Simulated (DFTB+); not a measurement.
**Run report: Ge$_{3}$PH$_{9}$, geometry relaxation**

The run: geometry relaxation of Ge$_{3}$PH$_{9}$ ((GeH3)3P). Method and program: GFN2-xTB, R-SCC, dispersion built in (DFTB+ 25.1).

The geometry comes from this level: GFN2-xTB.

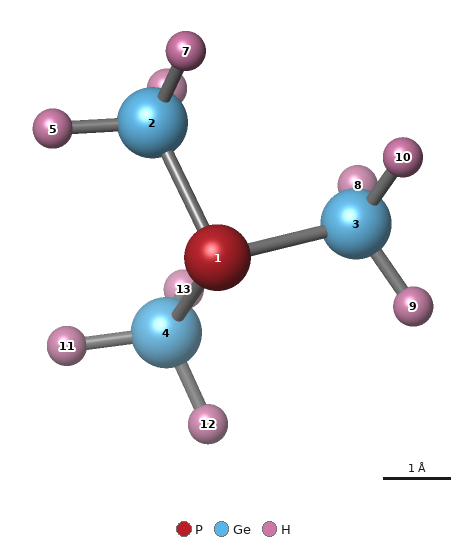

*The input geometry (ball-and-stick view, seen at a tilt; atoms are numbered from 1 in the order of the input). Sticks mark near contacts.*

## Input (dftb_in.hsd)
```
Geometry = GenFormat {
  <<< "start.gen"
}

Driver = gDIIS {
  MovedAtoms = 1:-1
  MaxForceComponent = 0.001
  MaxSteps = 100
  AppendGeometries = Yes
}

Hamiltonian = xTB {
  Method = "GFN2-xTB"
  Filling = Fermi {
    Temperature [K] = 300
  }
}

Analysis {
  PrintForces = Yes
}

Options {
  WriteResultsTag = Yes
}

ParserOptions {
  ParserVersion = 14
}
```

## File start.gen
```
13 C
P Ge H
   1  1      0.950810      0.354190      0.775650
   2  2     -0.674350      1.847060      0.123670
   3  2      1.380190     -0.453570     -1.335910
   4  2     -0.510290     -1.322370      1.369630
   5  3     -1.391640      2.377990      1.332660
   6  3     -1.738580      1.331990     -0.810370
   7  3     -0.039820      3.024740     -0.561570
   8  3      0.184850     -0.851640     -2.163280
   9  3      2.260850     -1.668120     -1.249350
  10  3      2.128130      0.575530     -2.135640
  11  3     -1.261380     -0.931210      2.610200
  12  3      0.257370     -2.571550      1.696580
  13  3     -1.546130     -1.713040      0.347730
```

Run on 1 thread of AMD EPYC (Zen 3), 24 GiB of memory available, shared host.

Run as:
```bash
dftb+ > dftb.out
```

## The program's output
```
|  DFTB+ development version (commit: a23bfb2)

Reading input file 'dftb_in.hsd'
Parser version: 14

--------------------------------------------------------------------------------
WARNING!
-> This driver is deprecated and will be removed in future versions.
Please use the GeometryOptimisation driver instead.
Path: dftbplusinput/Driver/gDIIS
Line: 5-10 (File: dftb_in.hsd)

Processed input in HSD format written to 'dftb_pin.hsd'

Starting initialization...
--------------------------------------------------------------------------------
OpenMP threads:              1
Chosen random seed:          191023601
Current stacksize:           unlimited
Mode:                        Modified gDIIS relaxation
WARNING!
-> This geometry optimisation method requires force related energies for accurate minimisation.
Self consistent charges:     Yes
SCC-tolerance:                 0.100000E-04
Max. scc iterations:                    100
Shell resolved Hubbard:      Yes
Spin polarisation:           No
Nr. of up electrons:            13.000000
Nr. of down electrons:          13.000000
Periodic boundaries:         No
Electronic solver:           Relatively robust
Mixer:                       Broyden mixer
Mixing parameter:                  0.200000
Nr. of chrg. vec. in memory:            100
Max. SCC-cycles:                        100
Nr. of moved atoms:                      13
Max. nr. of geometry steps:             100
Force tolerance:               0.100000E-02
tblite library version:      0.3.0
-> parametrization:          GFN2-xTB
-> repulsion:                Yes
-> dispersion:               Yes
-> halogen bonding:          No
-> electrostatics:           Yes
   -> isotropic:             Yes
   -> anisotropic:           Yes
   -> third-order:           Yes
Electronic temperature:              0.950045E-03 H      0.258520E-01 eV
Initial charges:             Set automatically (system chrg:   0.000E+00)
Included shells:             P:  s, p, d
                            Ge:  s, p, d
                             H:  s
Extra options:
                             Mulliken analysis
Force type                   original

--------------------------------------------------------------------------------

***  Geometry step: 0

 iSCC Total electronic   Diff electronic      SCC error
    1   -0.12952434E+02    0.00000000E+00    0.87735939E+00
    2   -0.12953044E+02   -0.12952434E+02    0.69358151E+00
    3   -0.12944510E+02   -0.60966423E-03    0.14332192E+00
    4   -0.12944915E+02    0.85333896E-02    0.73880726E-01
    5   -0.12946463E+02   -0.40481536E-03    0.27603308E-01
    6   -0.12946956E+02   -0.15479624E-02    0.42807227E-02
    7   -0.12947035E+02   -0.49254292E-03    0.14728888E-02
    8   -0.12947042E+02   -0.78930571E-04    0.10386881E-02
    9   -0.12947049E+02   -0.78702671E-05    0.68153443E-03
   10   -0.12947064E+02   -0.68249553E-05    0.17847048E-03
   11   -0.12947063E+02   -0.14466588E-04    0.14580141E-03
   12   -0.12947064E+02    0.10460441E-05    0.52680304E-04
   13   -0.12947064E+02   -0.14590423E-05    0.25546563E-04
   14   -0.12947064E+02   -0.11897042E-06    0.14788096E-05

Total Energy:                      -12.8898450120 H         -350.7505 eV
Extrapolated to 0K:                -12.8898450120 H         -350.7505 eV
Total Mermin free energy:          -12.8898450120 H         -350.7505 eV
Force related energy:              -12.8898450120 H         -350.7505 eV

Maximal force component:             0.249191E-03
Averaged force norm:                 0.149497E-03

Geometry converged

--------------------------------------------------------------------------------
--------------------------------------------------------------------------------
SCC                                    +       0.02 ( 73.3%)       0.02 ( 81.5%)
--------------------------------------------------------------------------------
Missing                                +       0.01 ( 26.7%)       0.01 ( 18.5%)
Total                                  =       0.02 (100.0%)       0.03 (100.0%)
--------------------------------------------------------------------------------
```

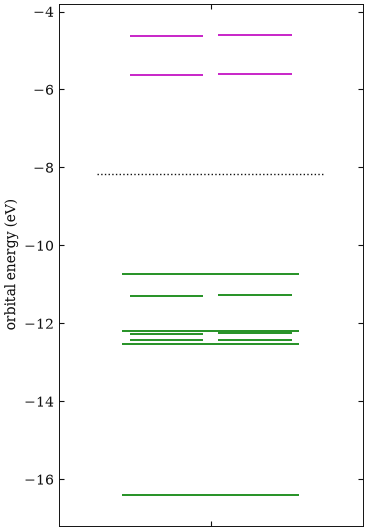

*Orbital energies near the frontier; the dotted line parts filled from empty levels, and levels within 0.02 eV of each other stand side by side.*

Highest filled −10.74 eV, lowest empty −5.62 eV, 5.12 eV apart.

## Results in brief

```json
{"quantity": "outcome", "value": "converged"}
{"quantity": "Mermin free energy", "value": "−12.889845 hartree"}
{"quantity": "basis functions", "value": "45"}
{"quantity": "largest force", "value": "0.019 eV/Å"}
{"quantity": "HOMO", "value": "−10.74 eV"}
{"quantity": "LUMO", "value": "−5.62 eV"}
{"quantity": "dipole moment", "value": "0.86 D"}
{"quantity": "peak memory", "value": "0.073 GiB"}
```

## Notes

Settings chosen away from the usual ones: optimiser.

Cost: the DFTB+ run behind this (13 atoms in its input) took 0.08 s (wall time) on one thread of AMD EPYC 7B13 (Zen 3). The machine was shared with other jobs, which can slow a run.
